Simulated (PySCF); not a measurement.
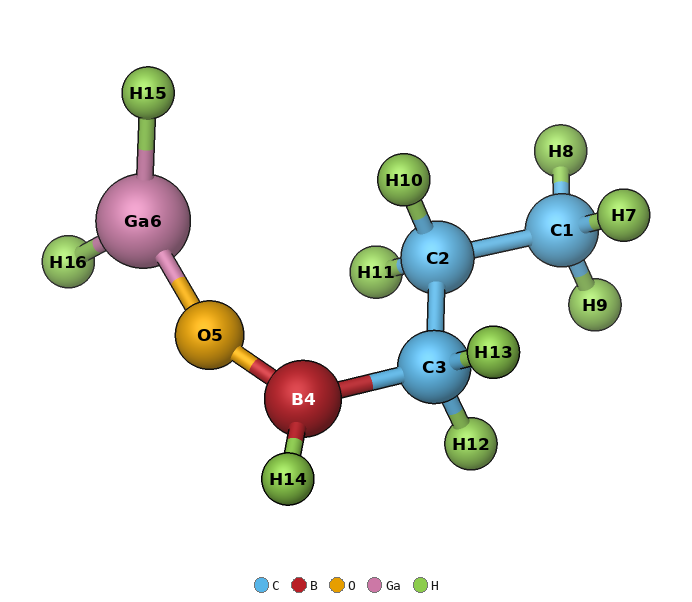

The computed structure is the end point of a GFN2-xTB optimisation. No frequency run is at hand to confirm it as a minimum. Method: B3LYP/pcJ-1 (pcSseg-1 on Ga) indirect spin-spin coupling, non-relativistic, gas phase (PySCF 2.14.0). Isotopes: 11B, 13C, 1H, 17O.

Give the spin–spin coupling constants of these pairs, with the number of bonds between them: C2/B4, B4/H12, B4/H13, B4/H10, B4/H15, B4/H16.

```tsv
pair	bonds apart	J (Hz)
C2, B4	2	−2.2
B4, H12	2	−4.2
B4, H13	2	−3.9
B4, H10	3	1.8
B4, H15	3	0.8
B4, H16	3	1.9
```

The geometry is semi-empirical. Around B, Ga such bond lengths and angles can be off by a tenth of an ångström or more and by several degrees, and values that hang on the shape move with them.

Timing: the PySCF run behind this (16 atoms in its input) took 50 s (wall time) on one thread of Intel Xeon 6975P-C, with a peak memory of 1.1 GiB. The host was shared with other jobs.
